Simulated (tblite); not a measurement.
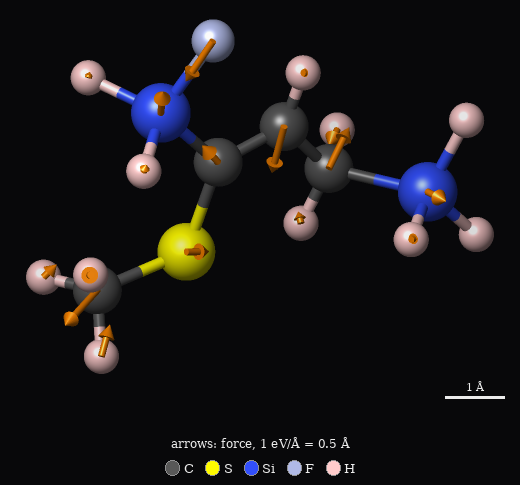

Starting geometry of C$_{4}$H$_{11}$FSSi$_{2}$ with the computed forces as orange arrows. A ball-and-stick model, seen at a tilt.

Theory: tblite 0.8.0, GFN2-xTB geometry optimisation, gas phase. 

**What follows when this structure is relaxed?**

It isn't relaxed: the largest force vector, on a C atom, is 2.57 eV/Å. The final displacements have little in common with the starting forces (cosine between the two patterns 0.21). After 96 geometry steps the energy has fallen by 17.4 kcal/mol. An H atom moves most after the best rigid fit: 0.73 Å. By element the largest moves are H 0.73 Å, S 0.58 Å, F 0.54 Å, C 0.22 Å, Si 0.18 Å. Some distances before and after: F–Si 1.695 → 1.611 Å, C–Si 1.870 → 1.914 Å, C–S 1.774 → 1.817 Å, C–H 1.128 → 1.086 Å. Bond angles that change, for instance: C–S–C 114.7° → 102.5°, C–C–C 115.0° → 126.1°, C–C–H 123.9° → 116.1°. Among other motions, groups turn about C–S by about 40°, C–S by about 30°, C–C by about 25°. Cost: 1.6 s on 1 thread of Arm Neoverse N1, with other jobs on the host.
